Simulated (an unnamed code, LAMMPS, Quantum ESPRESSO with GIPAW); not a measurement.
# Melt-quench, DFT and GIPAW on a model amorphous boron-doped silica, part 2 of 3

LAMMPS, the unnamed code and Quantum ESPRESSO with GIPAW; PBE.

So far: Melt and quench; Relaxation by DFT.

### Step 3. Field gradients

Nuclei with spin above ½ feel the field gradient, which sets the width and offset of their lines. It is a ground-state property, so one SCF run gives it.

This step: DFT, PBE, plane waves, PAW, scalar-relativistic, field gradients; PAW set soft_1, on the relaxed atoms.

input.yaml

```yaml
crystal:
  lattice:
    - [7.76449096, -0.11512721, -0.31421031]
    - [-0.11512721, 8.76885289, 0.15191257]
    - [-0.31421031, 0.15191257, 8.81858155]
  atoms:
    - { symbol: Si, position: [0.23180997, 0.91780582, 0.27210489] }
    - { symbol: Si, position: [0.33590977, 0.81601364, 0.84475216] }
[... 35 atom lines left out ...]
    - { symbol: O, position: [0.89744042, 0.49581192, 0.26269189] }
    - { symbol: O, position: [0.71354614, 0.3775582, 0.48428138] }
    - { symbol: O, position: [0.31082556, 0.40881657, 0.058829] }
    - { symbol: O, position: [0.64519209, 0.48530135, 0.03947544] }
    - { symbol: O, position: [0.18647807, 0.92511522, 0.8977908] }
    - { symbol: O, position: [0.46734886, 0.57834238, 0.26232734] }
  symmetry: { detect: false }
kpoints:
  mp_grid: { grid: [2, 2, 2] }
scf:
  occupations: { method: fixed }
hamiltonian:
  xc: pbe
  pseudopotentials: { kind: paw, frozen_core: stored, paw: { folder: soft_1 } }
output:
  forces: true
  stress: true
  efg: { quadrupole_moments_barn: { B: 0.04059, O: -0.02558 } }
  write_density: true
  write_potential: true
  elf: true
  volumetric_format: npy
```

Launch:

```
$ dft run input.yaml --threads 6 --pin off --max-ram 15360MiB --backend cpu --events-out ev --progress --plain --runs-dir out
```

Output:

```text
[... set-up, SCF cycles and energies left out ...]
--- PAW observables at the nuclei: V_zz in 10²¹ V/m², potentials from the cell's mean, atoms counted from 1 ---
  atom   1  Si V_zz =    +1.342608   η = 0.7378   by run symmetry: not_imposed
            electrostatic potential = -1352.796279 V   contact ρ = none
  atom   2  Si V_zz =    +1.558448   η = 0.5591   by run symmetry: not_imposed
            electrostatic potential = -1352.784953 V   contact ρ = none
  atom   3  Si V_zz =    +1.530947   η = 0.8527   by run symmetry: not_imposed
            electrostatic potential = -1352.492790 V   contact ρ = none
  atom   4  Si V_zz =    +2.739493   η = 0.3765   by run symmetry: not_imposed
            electrostatic potential = -1352.839209 V   contact ρ = none
  atom   5  Si V_zz =    -1.439399   η = 0.9806   by run symmetry: not_imposed
            electrostatic potential = -1352.903375 V   contact ρ = none
  atom   6  Si V_zz =    +0.965854   η = 0.8736   by run symmetry: not_imposed
            electrostatic potential = -1352.887074 V   contact ρ = none
  atom   7  Si V_zz =    -1.161455   η = 0.3152   by run symmetry: not_imposed
            electrostatic potential = -1352.751516 V   contact ρ = none
  atom   8  Si V_zz =    -0.613358   η = 0.4426   by run symmetry: not_imposed
            electrostatic potential = -1352.592523 V   contact ρ = none
  atom   9  Si V_zz =    +1.530036   η = 0.9161   by run symmetry: not_imposed
            electrostatic potential = -1353.148929 V   contact ρ = none
  atom  10  Si V_zz =    -1.326828   η = 0.3391   by run symmetry: not_imposed
            electrostatic potential = -1352.884085 V   contact ρ = none
  atom  11  Si V_zz =    +0.910769   η = 0.3763   by run symmetry: not_imposed
            electrostatic potential = -1352.786275 V   contact ρ = none
  atom  12  B  V_zz =    +2.627194   η = 0.1392   by run symmetry: not_imposed   C_q = +2.5785 MHz
            electrostatic potential = -318.406669 V   contact ρ = none
  atom  13  B  V_zz =    +2.357075   η = 0.0976   by run symmetry: not_imposed   C_q = +2.3134 MHz
            electrostatic potential = -318.024106 V   contact ρ = none
  atom  14  B  V_zz =    +2.535850   η = 0.1563   by run symmetry: not_imposed   C_q = +2.4888 MHz
            electrostatic potential = -318.269914 V   contact ρ = none
  atom  15  B  V_zz =    +2.481550   η = 0.1694   by run symmetry: not_imposed   C_q = +2.4355 MHz
            electrostatic potential = -318.275220 V   contact ρ = none
  atom  16  O  V_zz =   +11.031216   η = 0.0857   by run symmetry: not_imposed   C_q = -6.8230 MHz
            electrostatic potential = -617.383512 V   contact ρ = none
  atom  17  O  V_zz =   +10.820669   η = 0.1109   by run symmetry: not_imposed   C_q = -6.6928 MHz
            electrostatic potential = -617.523317 V   contact ρ = none
  atom  18  O  V_zz =   +10.373328   η = 0.0914   by run symmetry: not_imposed   C_q = -6.4161 MHz
            electrostatic potential = -617.499069 V   contact ρ = none
  atom  19  O  V_zz =    +8.406753   η = 0.5796   by run symmetry: not_imposed   C_q = -5.1998 MHz
            electrostatic potential = -617.748779 V   contact ρ = none
  atom  20  O  V_zz =    +8.488732   η = 0.4183   by run symmetry: not_imposed   C_q = -5.2505 MHz
            electrostatic potential = -617.759496 V   contact ρ = none
  atom  21  O  V_zz =   +11.845931   η = 0.1221   by run symmetry: not_imposed   C_q = -7.3270 MHz
            electrostatic potential = -617.537647 V   contact ρ = none
  atom  22  O  V_zz =    +9.242002   η = 0.6298   by run symmetry: not_imposed   C_q = -5.7164 MHz
            electrostatic potential = -617.533034 V   contact ρ = none
  atom  23  O  V_zz =   +10.754766   η = 0.4486   by run symmetry: not_imposed   C_q = -6.6521 MHz
            electrostatic potential = -617.443015 V   contact ρ = none
  atom  24  O  V_zz =   +10.814005   η = 0.5365   by run symmetry: not_imposed   C_q = -6.6887 MHz
            electrostatic potential = -617.499227 V   contact ρ = none
  atom  25  O  V_zz =   +11.535995   η = 0.0302   by run symmetry: not_imposed   C_q = -7.1353 MHz
[...]
atom  26  O  V_zz =   +10.580746   η = 0.2901   by run symmetry: not_imposed   C_q = -6.5444 MHz
[...]
atom  27  O  V_zz =   +10.445788   η = 0.2769   by run symmetry: not_imposed   C_q = -6.4609 MHz
[...]
atom  28  O  V_zz =   +11.942900   η = 0.5018   by run symmetry: not_imposed   C_q = -7.3869 MHz
[...]
atom  29  O  V_zz =   +10.271536   η = 0.1226   by run symmetry: not_imposed   C_q = -6.3532 MHz
[...]
atom  30  O  V_zz =   +10.320371   η = 0.4106   by run symmetry: not_imposed   C_q = -6.3834 MHz
[...]
atom  31  O  V_zz =   +10.686067   η = 0.6190   by run symmetry: not_imposed   C_q = -6.6096 MHz
[...]
atom  32  O  V_zz =   +10.571425   η = 0.5100   by run symmetry: not_imposed   C_q = -6.5387 MHz
[...]
atom  33  O  V_zz =    +9.714795   η = 0.7928   by run symmetry: not_imposed   C_q = -6.0088 MHz
[...]
atom  34  O  V_zz =   +10.409460   η = 0.3895   by run symmetry: not_imposed   C_q = -6.4385 MHz
[...]
atom  35  O  V_zz =   +10.764234   η = 0.0784   by run symmetry: not_imposed   C_q = -6.6579 MHz
[...]
atom  36  O  V_zz =    +9.790924   η = 0.1378   by run symmetry: not_imposed   C_q = -6.0559 MHz
            electrostatic potential = -617.613620 V   contact ρ = none
  atom  37  O  V_zz =   +10.615055   η = 0.1728   by run symmetry: not_imposed   C_q = -6.5656 MHz
            electrostatic potential = -617.336550 V   contact ρ = none
  atom  38  O  V_zz =   +10.325472   η = 0.2404   by run symmetry: not_imposed   C_q = -6.3865 MHz
            electrostatic potential = -617.500696 V   contact ρ = none
  atom  39  O  V_zz =    +9.807308   η = 0.2301   by run symmetry: not_imposed   C_q = -6.0660 MHz
            electrostatic potential = -617.625590 V   contact ρ = none
  atom  40  O  V_zz =    +9.232858   η = 0.2641   by run symmetry: not_imposed   C_q = -5.7107 MHz
            electrostatic potential = -617.712772 V   contact ρ = none
  atom  41  O  V_zz =   +10.020498   η = 0.3245   by run symmetry: not_imposed   C_q = -6.1979 MHz
            electrostatic potential = -617.484069 V   contact ρ = none
  atom  42  O  V_zz =   +10.244147   η = 0.6180   by run symmetry: not_imposed   C_q = -6.3362 MHz
            electrostatic potential = -617.724465 V   contact ρ = none
  atom  43  O  V_zz =   +10.277330   η = 0.5743   by run symmetry: not_imposed   C_q = -6.3568 MHz
            electrostatic potential = -617.647873 V   contact ρ = none
--- Band table (eV; the first three rows and the last of 8) ---
[...]
```

The job ended after 81 s (6 threads of Intel Xeon at 2.30GHz, shared host; peak memory 2.9 GiB; 1.8 min of CPU time).

The largest coupling is 7.4 MHz, on O28 (bridging B-O-Si).

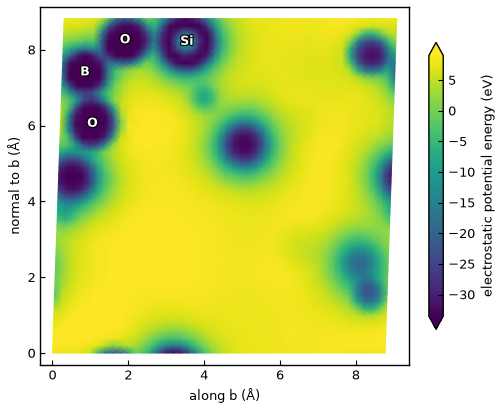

Electrostatic potential energy in the bc plane at fractional x = 0.131, with atoms of Si and B and O within 0.2 Å of it. With pseudopotentials it is smooth inside the atoms' cores, unlike the true potential.

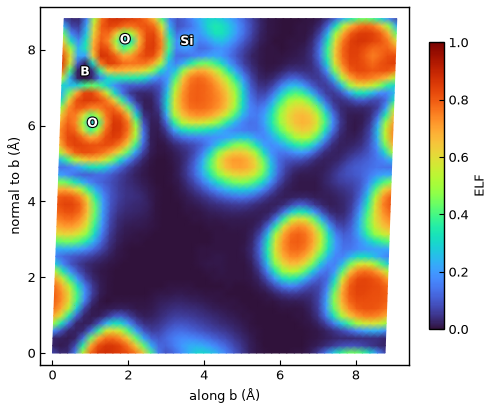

ELF in the bc plane at fractional x = 0.131, with atoms of Si and B and O within 0.2 Å of it. It is the smooth field of the valence electrons, not physical close to the nuclei.

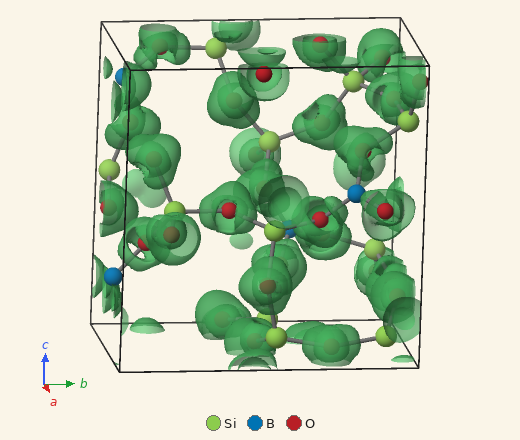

Surface of ELF = 0.8. Bonds to atoms that aren't drawn are left out.

### Step 4. Ground state in pw.x

gipaw.x reads the ground state of pw.x, so the SCF is repeated there with files that carry the core reconstruction and a tight threshold. One k-point at (¼, ¼, ¼) stands for the zone, which converges faster than Γ at the same cost.

A patched development version of Quantum ESPRESSO. The PAW files were made with ld1.x from the pslibrary 1.0.0 recipes, with GIPAW reconstruction switched on.

scf.in

```
&control
  calculation = 'scf'
  prefix = 'x'
  outdir = './tmp/'
  pseudo_dir = './'
/
&system
  ibrav = 0
  nat = 43
  ntyp = 3
  ecutwfc = 50
  ecutrho = 330
  nbnd = 112
  nosym = .true.
/
&electrons
  conv_thr = 1.0d-09
  mixing_beta = 0.7
  electron_maxstep = 100
/
ATOMIC_SPECIES
  Si 28.085 Si.pbe-n-kjpaw_psl.1.0.0-gipaw.UPF
  B 10.810 B.pbe-n-kjpaw_psl.1.0.0-gipaw.UPF
  O 15.999 O.pbe-n-kjpaw_psl.1.0.0-gipaw.UPF
CELL_PARAMETERS angstrom
  7.76449096 -0.11512721 -0.31421031
  -0.11512721 8.76885289 0.15191257
  -0.31421031 0.15191257 8.81858155
ATOMIC_POSITIONS crystal
  Si 0.23180997 0.91780582 0.27210489
  Si 0.33590977 0.81601364 0.84475216
  Si 0.86400711 0.90120099 0.08482164
  Si 0.20640447 0.55584867 0.62780229
  Si 0.84162577 0.51883817 0.43508267
  Si 0.45703670 0.54363845 0.08189361
  Si 0.15383349 0.37090505 0.93192057
  Si 0.84727645 0.53638477 0.08293212
  Si 0.06056108 0.03856165 0.51894166
  Si 0.73168547 0.19348355 0.48545977
  Si 0.68809196 0.96840593 0.76706399
  B 0.81368187 0.79075154 0.54998446
  B 0.57389594 0.01113578 0.24819489
  B 0.14625254 0.06895218 0.83978841
  B 0.34920655 0.61699209 0.36160943
  O 0.39965849 0.69430418 0.97859788
  O 0.86177695 0.71991155 0.05257745
  O 0.25622764 0.72408703 0.69641688
  O 0.92868276 0.16486044 0.44128305
  O 0.22668404 0.02302029 0.42123274
  O 0.05200753 0.94566573 0.16845337
  O 0.73186788 0.81567576 0.67804331
  O 0.59218437 0.11506847 0.36205671
  O 0.24117379 0.73797117 0.32845686
  O -0.02407648 0.44996116 0.97704253
  O 0.22099000 0.43069587 0.76852335
  O 0.81994109 0.98994371 0.91911639
  O 0.71490072 0.94949800 0.19196092
  O 0.49083164 0.93832935 0.80992628
  O 0.95640645 0.87423928 0.51410176
  O 0.41013101 -0.03443023 0.19286455
  O 0.12384134 0.09662162 0.68621002
  O 0.74616724 0.67937598 0.45505545
  O 0.13107179 0.18600676 0.93599778
  O 1.01057625 0.53254979 0.55451612
  O 0.33754590 0.53058646 0.49403207
  O 0.70229232 0.12016470 0.65564514
  O 0.89744042 0.49581192 0.26269189
  O 0.71354614 0.37755820 0.48428138
  O 0.31082556 0.40881657 0.05882900
  O 0.64519209 0.48530135 0.03947544
  O 0.18647807 0.92511522 0.89779080
  O 0.46734886 0.57834238 0.26232734
K_POINTS crystal
  1
  0.25 0.25 0.25 1
```

Launch:

```
$ mpirun -np 6 pw.x -in scf.in > scf.out
```

Output:

```text
bravais-lattice index     =            0
     lattice parameter (alat)  =      14.6864  a.u.
     unit-cell volume          =    4044.0630 (a.u.)^3
     number of atoms/cell      =           43
     number of atomic types    =            3
     number of electrons       =       224.00
     number of Kohn-Sham states=          112
     kinetic-energy cutoff     =      50.0000  Ry
     charge density cutoff     =     330.0000  Ry
     scf convergence threshold =      1.0E-09
     mixing beta               =       0.7000
     number of iterations used =            8  plain     mixing
     Exchange-correlation= SLA-PW-PBX-PBC
                           (   1   4   3   4   0   0   0)
[...]
Si                4.00    28.08500     Si( 1.00)
     B                 3.00    10.81000     B ( 1.00)
     O                 6.00    15.99900     O ( 1.00)

     No symmetry found
[...]
number of k points=     1
[...]
Dense  grid:   409393 G-vectors     FFT dimensions: (  90,  96, 100)

     Smooth grid:   193125 G-vectors     FFT dimensions: (  72,  75,  75)

     Check: negative core charge=   -0.000003

     Initial potential from superposition of free atoms

     starting charge     223.9927, renormalised to     224.0000
     Starting wfcs are  172 randomized atomic wfcs

     Self-consistent Calculation

     iteration #  1     ecut=    50.00 Ry     beta= 0.70
     Davidson diagonalization with overlap
     ethr =  1.00E-02,  avg # of iterations =  2.0

     negative rho (up, down):  4.537E-05 0.000E+00

     total energy              =   -1721.94912273 Ry
     estimated scf accuracy    <      12.85494944 Ry

     iteration #  2     ecut=    50.00 Ry     beta= 0.70
     Davidson diagonalization with overlap
     ethr =  5.74E-03,  avg # of iterations =  7.0

     negative rho (up, down):  1.270E-04 0.000E+00

     total energy              =   -1729.77276574 Ry
     estimated scf accuracy    <       4.28766022 Ry

     iteration #  3     ecut=    50.00 Ry     beta= 0.70
     Davidson diagonalization with overlap
     ethr =  1.91E-03,  avg # of iterations =  2.0

     negative rho (up, down):  7.937E-05 0.000E+00

     total energy              =   -1729.59252951 Ry
     estimated scf accuracy    <       1.35108755 Ry

     iteration #  4     ecut=    50.00 Ry     beta= 0.70
     Davidson diagonalization with overlap
     ethr =  6.03E-04,  avg # of iterations =  6.0

     negative rho (up, down):  1.738E-04 0.000E+00

     total energy              =   -1730.57788289 Ry
     estimated scf accuracy    <       0.32700020 Ry

     iteration #  5     ecut=    50.00 Ry     beta= 0.70
     Davidson diagonalization with overlap
     ethr =  1.46E-04,  avg # of iterations =  5.0

     negative rho (up, down):  2.649E-04 0.000E+00

     total energy              =   -1730.69267570 Ry
     estimated scf accuracy    <       0.00890102 Ry

     iteration #  6     ecut=    50.00 Ry     beta= 0.70
     Davidson diagonalization with overlap
     ethr =  3.97E-06,  avg # of iterations = 12.0

     negative rho (up, down):  2.130E-04 0.000E+00

     total energy              =   -1730.72328497 Ry
     estimated scf accuracy    <       0.24764335 Ry

[...]
total energy              =   -1730.72576225 Ry
[...]
iteration # 21     ecut=    50.00 Ry     beta= 0.70
     Davidson diagonalization with overlap
     ethr =  4.40E-12,  avg # of iterations = 13.0

     negative rho (up, down):  2.637E-04 0.000E+00

     total energy              =   -1730.72576228 Ry
     estimated scf accuracy    <          5.2E-09 Ry

     iteration # 22     ecut=    50.00 Ry     beta= 0.70
     Davidson diagonalization with overlap
     ethr =  2.33E-12,  avg # of iterations =  2.0

     negative rho (up, down):  2.636E-04 0.000E+00

     total energy              =   -1730.72576228 Ry
     estimated scf accuracy    <          2.9E-09 Ry

     iteration # 23     ecut=    50.00 Ry     beta= 0.70
     Davidson diagonalization with overlap
     ethr =  1.28E-12,  avg # of iterations =  4.0

     negative rho (up, down):  2.636E-04 0.000E+00

     End of self-consistent calculation
     [one-electron energies left out]

!    total energy              =   -1730.72576228 Ry
     total all-electron energy =    -10798.200500 Ry
     estimated scf accuracy    <          1.3E-10 Ry

     The total energy is the sum of the following terms:
     one-electron contribution =    -713.57267106 Ry
     hartree contribution      =     471.71163932 Ry
     xc contribution           =    -293.18077429 Ry
     ewald contribution        =    -515.58897544 Ry
     one-center paw contrib.   =    -680.09498080 Ry

     convergence has been achieved in  23 iterations
[...]
JOB DONE.
```

[end of part 2 of 3]

[Banner, clock, file and message-heading lines were taken out of the pw.x and gipaw.x logs.]

[Logs are printed without paths, hosts, clocks, repeated set-up lines and the standing remarks that a program may print on its own settings, such as how far it seeks lower states.]

[Hosts, paths, dates, database ids (printed as entryN), source tags and the programs' standing remarks are cut or masked in the printed files.]

[Where a shifted k mesh is named, it is that of the shielding runs; field gradients and relaxations by the unnamed code can have run on the unshifted mesh.]

[This study's Quantum ESPRESSO runs used a patched development version (8.0dev).]
